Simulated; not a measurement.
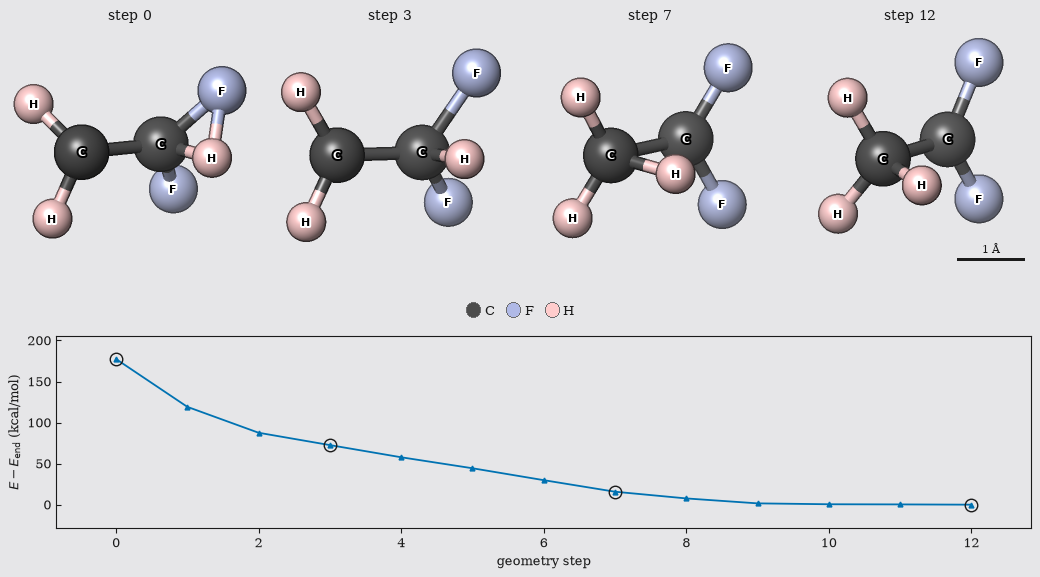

Frames of a relaxation of C₂H₃F₂ (charge +1), marked on the history of the run. Style: ball-and-stick. Shown at a tilt.



Theory: RKS PBE-D4/def2-SVP.

The input:
```yaml
crystal:
  periodic: [false, false, false]
  atoms:
    - {symbol: C, position_ang: [-0.355979, 0.545929, -0.084839]}
    - {symbol: C, position_ang: [0.391242, -0.658920, 0.156026]}
    - {symbol: F, position_ang: [1.464235, -0.675094, 0.790068]}
    - {symbol: F, position_ang: [0.037787, -1.772743, -0.277748]}
    - {symbol: H, position_ang: [0.035622, 0.948271, -1.039899]}
    - {symbol: H, position_ang: [0.439293, -0.687439, 1.214552]}
    - {symbol: H, position_ang: [-1.414175, 0.324098, -0.233593]}
basis:
  gaussian: {orbitals: def2-SVP}
total_charge: 1
hamiltonian: {xc: pbe, dispersion: d4}
relax: {f_tol: 0.03, max_steps: 250}
```

Command:
```bash
dft run in.yaml --threads 2 --pin off --events-out ev --progress --plain --max-ram 4352MiB
```

Describe the path.

Answer. Over 12 geometry steps the energy falls by 177.4 kcal/mol. The largest force component goes from 13 to 0.026 eV/Å. The largest move after the best rigid fit is that of H6, 1.44 Å. By element the largest moves are H 1.44 Å, F 0.95 Å, C 0.35 Å. Some distances before and after: F3–H6 1.109 → 2.929 Å, C2–H6 1.060 → 2.066 Å, C1–H6 1.960 → 1.125 Å, C1–H7 1.091 → 1.111 Å. New bonds form: C1–H6 (1.96 → 1.12 Å). Bonds break: C2–H6 (1.06 → 2.07 Å), F3–H6 (1.11 → 2.93 Å). Among the angles between lasting bonds that change: H5–C1–H7 107.4° → 114.1°, C2–C1–H5 105.4° → 111.6°. Among other motions, groups turn about C1–C2 by about 65°. From step 0 to 3: H5 moves most (0.56 Å), energy −104.8 kcal/mol. From step 3 to 7: H6 moves most (0.77 Å), energy −56.8 kcal/mol. From step 7 to 12: H6 moves most (0.55 Å), energy −15.8 kcal/mol.

| step | E − E(0), kcal/mol | largest force component, eV/Å |
| --- | --- | --- |
| 0 | 0.00 | 13.2783 |
| 1 | -58.21 | 6.0387 |
| 2 | -89.76 | 1.7109 |
| 3 | -104.79 | 2.5133 |
| 4 | -119.62 | 3.2218 |
| 5 | -132.99 | 2.2009 |
| 6 | -147.50 | 1.8365 |
| 7 | -161.58 | 1.8719 |
| 8 | -169.74 | 1.4149 |
| 9 | -175.76 | 1.1569 |
| 10 | -176.84 | 0.8343 |
| 11 | -177.03 | 0.8672 |
| 12 | -177.35 | 0.0257 |

The run behind this (7 atoms in its input) needed 13 s on 2 threads of Arm Neoverse V1. The host was shared, and the program was a development build.
